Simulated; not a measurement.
# Se: what a guessed cell relaxes into, part 2 of 2

The task: take a trial cell of Se to zero force and stress.

DFT PBE, scalar-relativistic, plane waves, PAW. The steps go on from the part before.

### 4 Final relaxation

The end of the coarse run is made exact in the group found at a tolerance of 0.06 Å and reduced to its primitive cell.

input.yaml reads:

```yaml
crystal:
  lattice:
    - [2.6442398015, 0.0, 0.0]
    - [0.0, 2.6442398015, 0.0]
    - [0.0, 0.0, 3.7507429017]
  atoms:
    - { symbol: Se, position: [0.5, 0.5, 0.0] }
basis:
  ecutwfc: 420
kpoints:
  mp_grid: { grid: [20, 20, 14] }
hamiltonian:
  xc: pbe
scf:
  occupations: { method: gaussian, width: 0.1 }
output:
  forces: true
  stress: true
  eigenvalues: true
  write_density: true
  write_potential: true
  elf: true
  volumetric_format: npy
relax:
  adjacent_minimum: "off"
  f_tol: 0.01
  max_steps: 80
  cell: { stress_tol: 0.05 }
```

Started as:

```
$ dft run input.yaml --threads 1 --pin off --max-ram 2048MiB --backend cpu --events-out ev --progress --plain --runs-dir out
```

Standard output:

```text
Warning: RAYON_NUM_THREADS=1 ignored (pool sized by the plan → 1); use --threads N
Engine: dft, aarch64-unknown-linux-gnu
Pseudopotentials: kind: paw
Pseudopotential: Se, paw, valence charge 16, recommended cutoff 420 eV (normal), Se.paw
Functional definition: PBE
  parameter kappa = 0.804
  parameter beta = 0.06672455060314922
  exchange = pbe_x(kappa = kappa, mu = beta*pi^2/3)
  correlation = pbe_c(beta = beta)
Crystal: 1 atoms, lattice volume = 26.225 Å³
Basis set: ecut = 420 eV, 513 PW (Γ), exchange–correlation on 36×36×54 points (8 copies of the dense FFT grid, shifted against one another)
Bands: 12, of which v1, the nominal top of the filled ones, is band 8 counted from 1 (7 counted from 0)
Symmetry: 16 space group operations
Space group: P4/mmm (ITA 123), of the structure as read, at distance tolerance 3.0e-5 Å
k-points: 528 of 5600
Non-local potential: Se, projectors of the file, l = 0: 2, l = 1: 2, l = 2: 3, l = 3: 1
PAW form: soft (Blöchl's): semilocal exchange-correlation on the pseudo side does not see the compensation charge
PAW one-centre angular grid: Se, 590 points (default); XC on 64 Gauss nodes
Initial density: superposition of atomic densities (neutral atoms: chi_scale 0, normalization atom), corrected by the library's trained network
Initial wavefunctions: pseudopotential atomic-orbital guess
Functional: x = pbe(κ = 0.804, μ = 0.2195149727645171), c = pbe(β = 0.06672455060314922)
SCF iter   1: F=—  HF=-5468.864905 eV  |F-HF|=—  |Δ(HF+E_count)|=         —  Δρ=9.65e-4  dr2=2.19e-4  ethr=1.77e-3  ⟨swp⟩=5.2  Hψ=37884  notcnv=0
preconditioner: auto → LDOS  [metal: Δε(μ)=0.012 eV  Ē_g=14.361 eV  σ=0.100 eV  W_gap=0.07  n_scr=6 (ndim 8)  ℏωp=17.8 eV  f_vac=0.120  D(μ)=0.74/eV (n_scr^D=2)  β→1.0]
SCF iter   2: F=—  HF=-5468.865747 eV  |F-HF|=—  |Δ(HF+E_count)|=   8.42e-4  Δρ=4.21e-4  dr2=5.09e-5  ethr=1.37e-6  ⟨swp⟩=2.0  Hψ=13639  notcnv=0  defer=45
SCF iter   3: F=—  HF=-5468.865727 eV  |F-HF|=—  |Δ(HF+E_count)|=   1.99e-5  Δρ=1.28e-4  dr2=3.40e-6  ethr=3.18e-7  ⟨swp⟩=2.0  Hψ=10208  notcnv=0  defer=45
SCF iter   4: F=—  HF=-5468.865727 eV  |F-HF|=—  |Δ(HF+E_count)|=   7.05e-7  Δρ=2.54e-5  dr2=1.91e-7  ethr=2.13e-8  ⟨swp⟩=2.0  Hψ=10471  notcnv=0  defer=45
iter 5 did not close the SCF: its close was put off for the readings that it lacked (scf_convergence_deferred on its scf_iter line)
SCF iter   5: F=-5468.865726 eV  HF=-5468.865726 eV  |F-HF|=1.50e-9  |Δ(HF+E_count)|=   1.01e-7  Δρ=9.55e-6  dr2=1.07e-8  ethr=1.20e-9  ⟨swp⟩=2.0  Hψ=10480  notcnv=0  defer=45
SCF iter   6: F=-5468.865726 eV  HF=-5468.865726 eV  |F-HF|=2.32e-9  |Δ(HF+E_count)|=   1.28e-8  Δρ=2.25e-6  dr2=8.32e-10  ethr=6.67e-11  ⟨swp⟩=4.9  Hψ=33070  notcnv=0
SCF 1 converged in 6 iterations: F = -5468.865726 eV  dr2 = 8.32e-10
relax step   1: F+E_penalty+E_count = -5468.86572649 eV  Δ(F+E_penalty+E_count) = +0.000e0 eV  max|allowed force component| = 0.000e0 eV/Å  Δτ_max = 0.0000 Å  P = +0.277 GPa  Ω = 26.225 Å³  (6 SCF iters, dr2 threshold 1.00e-7 eV, accepted)
Crystal: 1 atoms, lattice volume = 26.485 Å³
Initial density: handed on by an earlier stage of this run
Initial wavefunctions: those handed on with the density
iter 1 solved again at ethr=5.14e-8 eV; its pass at ethr=3.10e-3 eV (dr2=8.22e-6 eV) is discarded
SCF iter   1: F=—  HF=-5468.866235 eV  |F-HF|=—  |Δ(HF+E_count)|=         —  Δρ=1.96e-4  dr2=7.91e-6  ethr=5.14e-8  ⟨swp⟩=3.0  Hψ=48850  notcnv=0
preconditioner: auto → LDOS  [metal: Δε(μ)=0.003 eV  Ē_g=14.317 eV  σ=0.100 eV  W_gap=0.02  n_scr=6 (ndim 8)  ℏωp=17.7 eV  f_vac=0.122  D(μ)=0.74/eV (n_scr^D=2)  β→1.0]
SCF iter   2: F=—  HF=-5468.866210 eV  |F-HF|=—  |Δ(HF+E_count)|=   2.57e-5  Δρ=3.64e-5  dr2=3.18e-7  ethr=4.94e-8  ⟨swp⟩=1.9  Hψ=6977  notcnv=0
SCF iter   3: F=-5468.866210 eV  HF=-5468.866210 eV  |F-HF|=6.52e-8  |Δ(HF+E_count)|=   5.29e-7  Δρ=6.69e-6  dr2=9.38e-9  ethr=6.25e-10  ⟨swp⟩=8.7  Hψ=46326  notcnv=0
SCF 2 converged in 3 iterations: F = -5468.866210 eV  dr2 = 9.38e-9
  Residual-converged pass: ⟨swp⟩=1.0  Hψ=8449  notcnv=0  max |occ|·‖R‖ = 7.1e-9 eV (tolerance 1.0e-8 eV)  dr2=9.38e-9  dr2_onsite=9.55e-8  max |Δocc| = 2.1e-10
relax step   2: F+E_penalty+E_count = -5468.86621004 eV  Δ(F+E_penalty+E_count) = -4.835e-4 eV  max|allowed force component| = 0.000e0 eV/Å  Δτ_max = 0.0000 Å  P = +0.011 GPa  Ω = 26.485 Å³  energy of the carried Pulay correction = -1.280e-5 eV  (3 SCF iters, dr2 threshold 1.00e-7 eV, accepted)
Crystal: 1 atoms, lattice volume = 27.902 Å³
Basis set: ecut = 420 eV, 529 PW (Γ), exchange–correlation on 36×36×54 points (8 copies of the dense FFT grid, shifted against one another)
iter 1 solved again at ethr=2.23e-6 eV; its pass at ethr=3.10e-3 eV (dr2=3.56e-4 eV) is discarded
SCF iter   1: F=—  HF=-5468.868272 eV  |F-HF|=—  |Δ(HF+E_count)|=         —  Δρ=1.18e-3  dr2=3.64e-4  ethr=2.23e-6  ⟨swp⟩=1.7  Hψ=53316  notcnv=0
preconditioner: auto → LDOS  [metal: Δε(μ)=0.007 eV  Ē_g=14.167 eV  σ=0.100 eV  W_gap=0.04  n_scr=6 (ndim 8)  ℏωp=17.2 eV  f_vac=0.164  D(μ)=0.57/eV (n_scr^D=2)  β→1.0]
SCF iter   2: F=—  HF=-5468.868354 eV  |F-HF|=—  |Δ(HF+E_count)|=   8.19e-5  Δρ=2.30e-4  dr2=1.04e-5  ethr=2.23e-6  ⟨swp⟩=2.0  Hψ=7436  notcnv=0
SCF iter   3: F=—  HF=-5468.868336 eV  |F-HF|=—  |Δ(HF+E_count)|=   1.80e-5  Δρ=4.77e-5  dr2=9.64e-7  ethr=6.49e-8  ⟨swp⟩=2.6  Hψ=9679  notcnv=0
SCF iter   4: F=—  HF=-5468.868336 eV  |F-HF|=—  |Δ(HF+E_count)|=   1.08e-7  Δρ=1.23e-5  dr2=3.11e-8  ethr=6.25e-10  ⟨swp⟩=10.9  Hψ=56257  notcnv=0
SCF iter   5: F=-5468.868336 eV  HF=-5468.868336 eV  |F-HF|=3.55e-9  |Δ(HF+E_count)|=   4.98e-8  Δρ=3.58e-6  dr2=2.16e-9  ethr=1.94e-10  ⟨swp⟩=8.5  Hψ=42992  notcnv=0
SCF 3 converged in 5 iterations: F = -5468.868336 eV  dr2 = 2.16e-9
  Residual-converged pass: ⟨swp⟩=1.0  Hψ=8450  notcnv=0  max |occ|·‖R‖ = 7.1e-9 eV (tolerance 1.0e-8 eV)  dr2=2.16e-9  dr2_onsite=6.83e-11  max |Δocc| = 1.4e-10
relax step   3: F+E_penalty+E_count = -5468.86833613 eV  Δ(F+E_penalty+E_count) = -2.126e-3 eV  max|allowed force component| = 0.000e0 eV/Å  Δτ_max = 0.0000 Å  P = -0.715 GPa  Ω = 27.902 Å³  energy of the carried Pulay correction = -7.510e-5 eV  (5 SCF iters, dr2 threshold 1.00e-7 eV, accepted)
[... from here on, the SCF cycles and remarks between the steps are left out ...]
relax step   4: F+E_penalty+E_count = -5468.86992255 eV  Δ(F+E_penalty+E_count) = -1.586e-3 eV  max|allowed force component| = 0.000e0 eV/Å  Δτ_max = 0.0000 Å  P = -0.746 GPa  Ω = 29.131 Å³  energy of the carried Pulay correction = -1.210e-4 eV  (5 SCF iters, dr2 threshold 1.00e-7 eV, accepted)
relax step   5: F+E_penalty+E_count = -5468.87111512 eV  Δ(F+E_penalty+E_count) = -1.193e-3 eV  max|allowed force component| = 0.000e0 eV/Å  Δτ_max = 0.0000 Å  P = -0.366 GPa  Ω = 29.892 Å³  energy of the carried Pulay correction = -1.441e-4 eV  (5 SCF iters, dr2 threshold 1.00e-7 eV, accepted)
relax step   6: F+E_penalty+E_count = -5468.87140118 eV  Δ(F+E_penalty+E_count) = -2.861e-4 eV  max|allowed force component| = 0.000e0 eV/Å  Δτ_max = 0.0000 Å  P = -0.072 GPa  Ω = 29.597 Å³  energy of the carried Pulay correction = -1.322e-4 eV  (4 SCF iters, dr2 threshold 1.00e-7 eV, accepted)
relax step   7: F+E_penalty+E_count = -5468.87141680 eV  Δ(F+E_penalty+E_count) = -1.562e-5 eV  max|allowed force component| = 0.000e0 eV/Å  Δτ_max = 0.0000 Å  P = -0.003 GPa  Ω = 29.523 Å³  energy of the carried Pulay correction = -1.292e-4 eV  (3 SCF iters, dr2 threshold 2.38e-8 eV, accepted)
relax step   8: F+E_penalty+E_count = -5468.87141971 eV  Δ(F+E_penalty+E_count) = -2.907e-6 eV  max|allowed force component| = 0.000e0 eV/Å  Δτ_max = 0.0000 Å  P = -0.001 GPa  Ω = 29.474 Å³  energy of the carried Pulay correction = -1.275e-4 eV  (5 SCF iters, accepted)
relax step   9: F+E_penalty+E_count = -5468.87180150 eV  Δ(F+E_penalty+E_count) = -3.818e-4 eV  max|allowed force component| = 0.000e0 eV/Å  Δτ_max = 0.0000 Å  P = +0.026 GPa  Ω = 29.474 Å³  stress off target by 7.71e-2 GPa  SCF on the basis re-selected at this cell (its energy is not comparable with the rows above)  (7 SCF iters)
relax step  10: F+E_penalty+E_count = -5468.87191562 eV  Δ(F+E_penalty+E_count) = -1.141e-4 eV  max|allowed force component| = 0.000e0 eV/Å  Δτ_max = 0.0000 Å  P = +0.019 GPa  Ω = 29.825 Å³  energy of the carried Pulay correction = -1.448e-5 eV  (5 SCF iters, dr2 threshold 1.49e-8 eV, accepted)
relax step  11: F+E_penalty+E_count = -5468.87194904 eV  Δ(F+E_penalty+E_count) = -3.342e-5 eV  max|allowed force component| = 0.000e0 eV/Å  Δτ_max = 0.0000 Å  P = +0.008 GPa  Ω = 30.181 Å³  energy of the carried Pulay correction = -2.889e-5 eV  (6 SCF iters, accepted)
relax step  12: F+E_penalty+E_count = -5468.87194781 eV  Δ(F+E_penalty+E_count) = +1.226e-6 eV  max|allowed force component| = 0.000e0 eV/Å  Δτ_max = 0.0000 Å  P = +0.001 GPa  Ω = 30.236 Å³  energy of the carried Pulay correction = -3.110e-5 eV  (5 SCF iters, accepted)
iter 1 solved again at ethr=2.97e-7 eV; its pass at ethr=3.10e-3 eV (dr2=4.75e-5 eV) is discarded
SCF iter   1: F=—  HF=-5468.868533 eV  |F-HF|=—  |Δ(HF+E_count)|=         —  Δρ=5.47e-4  dr2=2.10e-6  ethr=2.97e-7  ⟨swp⟩=2.4  Hψ=51317  notcnv=0
SCF iter   2: F=—  HF=-5468.871977 eV  |F-HF|=—  |Δ(HF+E_count)|=   3.44e-3  Δρ=2.13e-5  dr2=2.27e-7  ethr=1.31e-8  ⟨swp⟩=2.0  Hψ=7935  notcnv=0
SCF iter   3: F=—  HF=-5468.871977 eV  |F-HF|=—  |Δ(HF+E_count)|=   4.01e-8  Δρ=5.82e-6  dr2=4.85e-9  ethr=1.42e-9  ⟨swp⟩=2.0  Hψ=7841  notcnv=0
SCF iter   4: F=—  HF=-5468.871977 eV  |F-HF|=—  |Δ(HF+E_count)|=   9.05e-8  Δρ=9.40e-7  dr2=4.88e-10  ethr=3.03e-11  ⟨swp⟩=2.0  Hψ=10448  notcnv=0
SCF iter   5: F=—  HF=-5468.871977 eV  |F-HF|=—  |Δ(HF+E_count)|=  1.68e-10  Δρ=3.06e-7  dr2=1.76e-11  ethr=3.05e-12  ⟨swp⟩=2.0  Hψ=10555  notcnv=0
SCF iter   6: F=-5468.871977 eV  HF=-5468.871977 eV  |F-HF|=5.46e-12  |Δ(HF+E_count)|=  2.73e-12  Δρ=6.87e-8  dr2=5.08e-13  ethr=1.00e-12  ⟨swp⟩=5.1  Hψ=24846  notcnv=0
SCF 13 converged in 6 iterations: F = -5468.871977 eV  dr2 = 5.08e-13
relax step  13: F+E_penalty+E_count = -5468.87197696 eV  Δ(F+E_penalty+E_count) = -2.915e-5 eV  max|allowed force component| = 0.000e0 eV/Å  Δτ_max = 0.0000 Å  P = +0.000 GPa  Ω = 30.236 Å³  stress off target by 6.00e-4 GPa  SCF on the basis re-selected at this cell (its energy is not comparable with the rows above)  (6 SCF iters)
basis re-selected at this cell: Δ(F+E_penalty+E_count) = -2.915e-5 eV, ΔP = -0.001 GPa vs the last step (what re-selecting the basis moved, of the pressure what is left beyond the Pulay correction that the steps carried, after the strain that the cell walked since its last selection, with what the two solves' SCF thresholds leave and, on support functions, any second-order correction that the steps lacked; it is no measure of the basis error at this ecutwfc). This SCF's stress stands 6.00e-4 GPa from its target on what of the cell is left free (relax.cell.stress_tol is 5.00e-2 GPa) and its largest allowed force component is 0.00e0 eV/Å (relax.f_tol is 1.00e-2 eV/Å): within both
SCF converged after 6 iterations
Free energy (F): -5468.871977 eV
Harris-Foulkes:  -5468.871977 eV  (|F-HF|=5.46e-12)
Internal energy: -5468.869978 eV  (E = F + TS)
E sigma→0 (E₀):  -5468.870977 eV
Entropy (-TS):   -0.001999 eV (-1.999 meV/atom)
Fermi energy:    5.465690 eV
--- Per-component energies (eV) ---
  E_band       = -430.268796
  E_kinetic    = 116.671220
  E_local      = -2843.947331  (includes V_loc(G=0)·N_el)
  E_nonlocal   = -594.173334
  E_hartree    = 1385.564583
  E_xc         = -103.345939
  E_vxc        = -97.003066  (∫ρ·V_xc dr)
  E_paw        = -1912.226600  (= ΣΔE_a)
  E_vpaw       = 217.055158  (= ΣTr[D̂ρ^β])
  E_aug_tail   = -0.000603  (compensation charges beyond the density's cutoff)
  E_ewald      = -1517.411973
  E_smearing   = -0.001999  (= −TS)
  E_closure    = 0.000000  (closes the sum)
  Σ components = -5468.871977   (vs F -5468.871977, Δ=0.00e0)
--- Forces (eV/Å), atoms counted from 1 ---
  atom   1  Se     0.00000000     0.00000000     0.00000000
  max |Σ_I F_I| component: 3.17e-31 eV/Å
--- Stress (GPa, compression-positive) ---
        0.000600       0.000000       0.000000
        0.000000       0.000600       0.000000
        0.000000       0.000000      -0.000522
  P = ⅓ Tr σ = 0.0002 GPa (0.002 kbar)
--- Band table (eV; the first three rows and the last of 528) ---
  k-point 0: bands = ["-42.7602", "-42.7058", "-42.5420", "-42.5420", "-42.5101", "-10.0651", "2.1954", "9.2600", "9.3584", "9.3584", "15.2342", "17.3000"]
  k-point 1: bands = ["-42.7602", "-42.7058", "-42.5420", "-42.5420", "-42.5101", "-10.0615", "2.1280", "9.3604", "9.3604", "9.4286", "15.2394", "17.3097"]
  k-point 2: bands = ["-42.7602", "-42.7058", "-42.5420", "-42.5420", "-42.5101", "-10.0515", "1.9496", "9.3661", "9.3661", "9.9101", "15.2535", "17.3362"]
  k-point 527: bands = ["-42.7357", "-42.6798", "-42.5554", "-42.5554", "-42.4805", "-3.8343", "1.2664", "1.2664", "6.5052", "9.8933", "14.2912", "14.2912"]
--- Relaxed structure (11 steps of the walk, 11 accepted, 2 SCFs on fresh bases) ---
  F+E_penalty+E_count = -5468.87197696 eV   max|allowed force component| = 0.000e0 eV/Å   (the final SCF, on the basis selected at the relaxed cell)
  cell:  # Å, volume = 30.2361 Å³
    - [2.634965924253994, 3.749583775514058e-35, 0.0]
    - [3.213928950440621e-35, 2.634965924253994, 0.0]
    - [0.0, 0.0, 4.354874154092828]
  atoms:
    - { symbol: Se, position: [0.5, 0.5, 0.0] }
```

Wall time 2.6 min (1 thread of Arm Neoverse V1, shared host); peak memory 0.49 GiB.

Relaxation path:

```
step  E - E(step 1) (eV/cell)  largest force component (eV/Å)  pressure (GPa)  volume (Å³)
   1                   0.0000                          0.0000            0.28        26.23
   2                  -0.0005                          0.0000            0.01        26.48
   3                  -0.0026                          0.0000           -0.71        27.90
   4                  -0.0042                          0.0000           -0.75        29.13
   5                  -0.0054                          0.0000           -0.37        29.89
   6                  -0.0057                          0.0000           -0.07        29.60
   7                  -0.0057                          0.0000            0.00        29.52
   8                  -0.0057                          0.0000            0.00        29.47
   9                  -0.0061                          0.0000            0.03        29.47
  10                  -0.0062                          0.0000            0.02        29.82
  11                  -0.0062                          0.0000            0.01        30.18
  12                  -0.0062                          0.0000            0.00        30.24
  13                  -0.0063                          0.0000            0.00        30.24
```

Step 1 is the start. Steps 9, 13 each repeat the geometry before them on a plane-wave basis chosen anew, so the energy can jump there without any move.

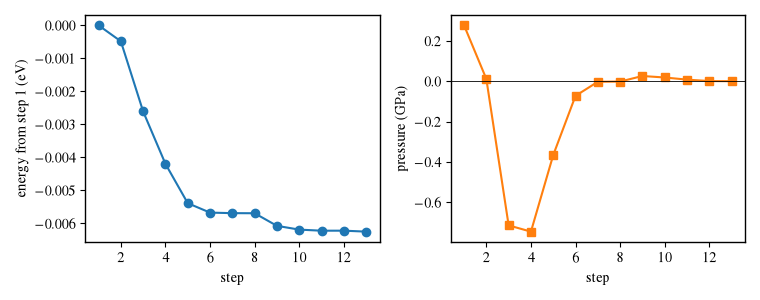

Energy and pressure along the relaxation.

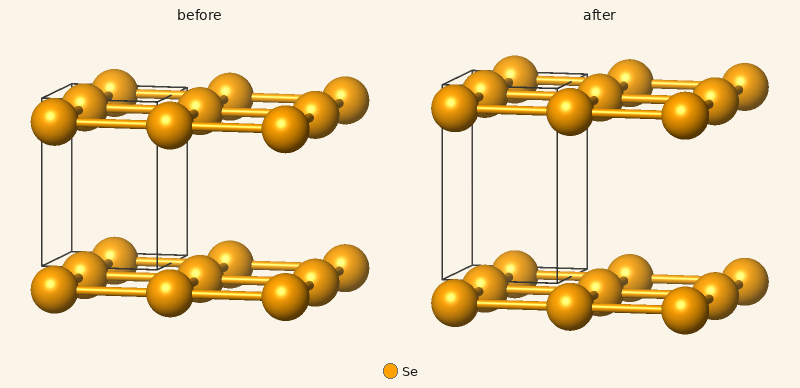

The structure before (left) and after (right) the relaxation, drawn at the same scale.

|  | before | after | change |
| --- | --- | --- | --- |
| a (Å) | 2.644 | 2.635 | -0.4 % |
| b (Å) | 2.644 | 2.635 | -0.4 % |
| c (Å) | 3.751 | 4.355 | +16.1 % |
| volume (Å³/atom) | 26.23 | 30.24 | +15.3 % |
| shortest distance (Å) | 2.644 | 2.635 | -0.4 % |
| space group (0.01 Å) | P4/mmm | P4/mmm | same |

The end holds layers, chains or molecules that no bond joins, and this functional has no dispersion term, so the space between them comes out too large.

Forces and stress were held to the start's 16 operations: a distortion of lower symmetry was not tested.

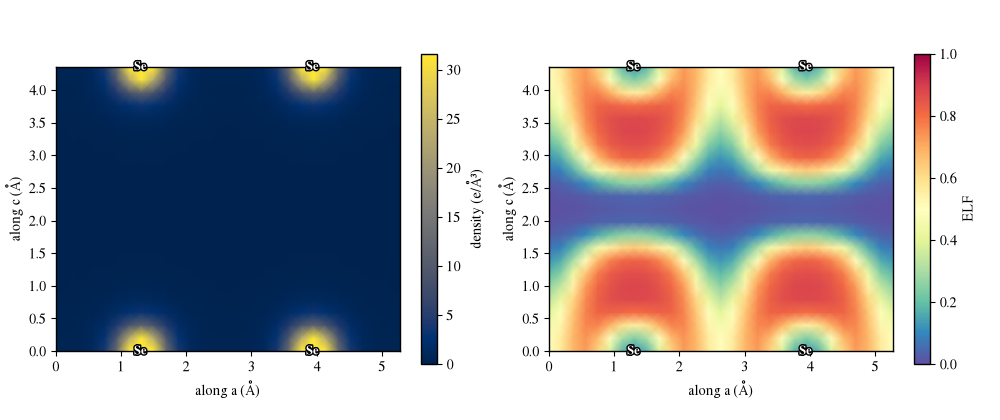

Density (left) and ELF (right) in a lattice plane of the grid's cell (edges 2.63 and 4.35 Å, at 0.500 of the third edge), which holds Se. Only atoms in the plane are labelled; the density scale stops at 31.61 e/Å³. Both are smooth fields of the valence electrons: close to the nuclei they are not physical.

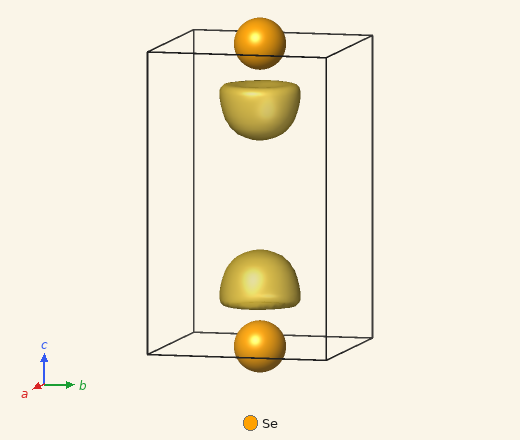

Surface of ELF = 0.82, drawn in one cell.

The highest ELF values outside the cores: 0.88 beside Se, off the lines to its neighbours, 1.0 Å from Se.

### 5 Relaxation repeated from the relaxed cell

input.yaml: that of step 4 with these lines changed.

```diff
@@ -2,5 +2,5 @@
   lattice:
-    - [2.6442398015, 0.0, 0.0]
-    - [0.0, 2.6442398015, 0.0]
-    - [0.0, 0.0, 3.7507429017]
+    - [2.6349659243, 0.0, 0.0]
+    - [0.0, 2.6349659243, 0.0]
+    - [0.0, 0.0, 4.3548741541]
   atoms:
```

Started as:

```
$ dft run input.yaml --threads 1 --pin off --max-ram 2048MiB --backend cpu --events-out ev --progress --plain --runs-dir out
```

Standard output (excerpt; [...] marks lines left out):

```text
Warning: RAYON_NUM_THREADS=1 ignored (pool sized by the plan → 1); use --threads N
[...]
[... 3 set-up lines as earlier in the session ...]
[...]
Crystal: 1 atoms, lattice volume = 30.236 Å³
Basis set: ecut = 420 eV, 611 PW (Γ), exchange–correlation on 36×36×60 points (8 copies of the dense FFT grid, shifted against one another)
[...]
--- Relaxed structure (1 steps of the walk, 1 accepted, 1 SCFs on fresh bases) ---
  F+E_penalty+E_count = -5468.87197696 eV   max|allowed force component| = 0.000e0 eV/Å   (the final SCF, on the basis selected at the relaxed cell)
  cell:  # Å, volume = 30.2361 Å³
    - [2.6349659243, 0.0, 0.0]
    - [0.0, 2.6349659243, 0.0]
    - [0.0, 0.0, 4.3548741541]
  atoms:
    - { symbol: Se, position: [0.49999999999999994, 0.49999999999999994, 0.0] }
```

Run time: 25 s. Hardware: 1 thread of Arm Neoverse V1, shared host; peak memory 0.47 GiB.

Step by step:

| step | E - E(step 1) (eV/cell) | largest force component (eV/Å) | pressure (GPa) | volume (Å³) |
| --- | --- | --- | --- | --- |
| 1 | 0.0000 | 0.0000 | 0.00 | 30.24 |
| 2 | 0.0000 | 0.0000 | 0.00 | 30.24 |

Step 1 is the start. Step 2 repeats the geometry before it on a plane-wave basis chosen anew for that cell, so its energy need not be comparable with the rows above.

|  | before | after | change |
| --- | --- | --- | --- |
| a (Å) | 2.635 | 2.635 | 0.0 % |
| b (Å) | 2.635 | 2.635 | 0.0 % |
| c (Å) | 4.355 | 4.355 | 0.0 % |
| volume (Å³/atom) | 30.24 | 30.24 | 0.0 % |
| shortest distance (Å) | 2.635 | 2.635 | 0.0 % |
| space group (0.01 Å) | P4/mmm | P4/mmm | same |

Forces and stress were held to the start's 16 operations: a distortion of lower symmetry was not tested.

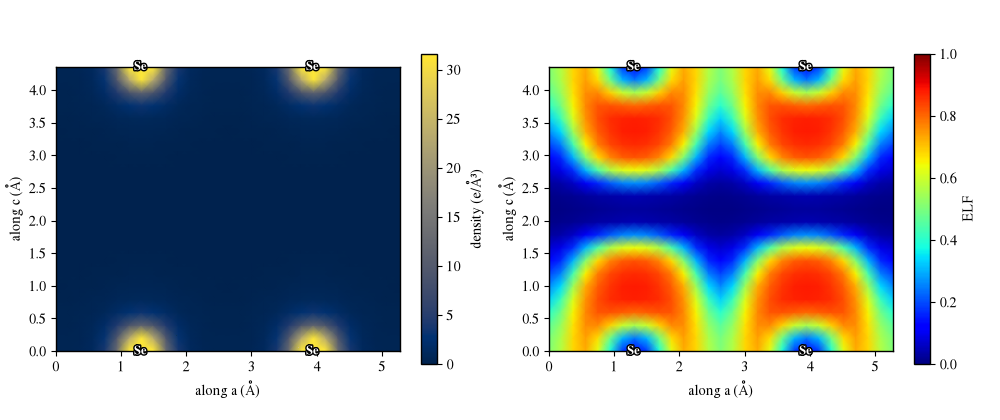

Density (left) and ELF (right) in a lattice plane of the grid's cell (edges 2.63 and 4.35 Å, at 0.500 of the third edge), which holds Se. Only atoms in the plane are labelled; the density scale stops at 31.61 e/Å³. Both are smooth fields of the valence electrons: close to the nuclei they are not physical.

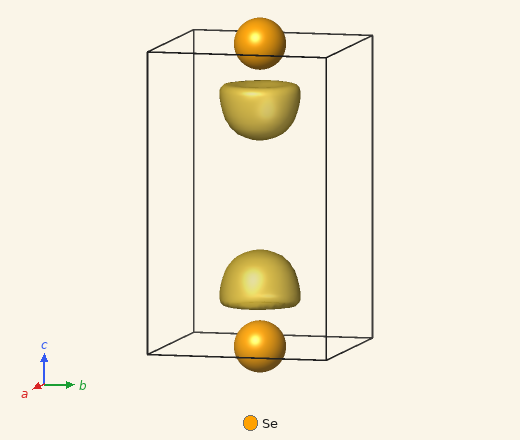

Surface of ELF = 0.82, drawn in one cell.

Outside the cores ELF peaks at 0.88 beside Se, off the lines to its neighbours, 1.0 Å from Se.

### 6 What came out

The summary covers parts 1 to 2. Changes of volume or cell count from the first structure of part 1.

```
                              quantity                                                                      value
symmetry at the end (tolerance 0.05 Å)                                               space group P4/mmm (No. 123)
                     conventional cell  a = 2.635 Å, b = 2.635 Å, c = 4.355 Å, α = 90.00°, β = 90.00°, γ = 90.00°
                                volume                                                              30.24 Å³/atom
        energy over the standard state                                                              +0.21 eV/atom
                       gap on the mesh                                                               none (metal)
```

In words: The space group P4/mmm (No. 123) is kept, and the volume per atom grows by 12.4 % from the first guess. It lies above the element's standard state, so it is metastable at best. No finished test with a distortion of lower symmetry is shown, so the end may be a saddle point. Spin polarisation is off in the runs that give these values; a magnetic solution could lie lower. Layers here are held mostly by dispersion, which this level lacks, so their spacing and the stiffness across them are unreliable there.
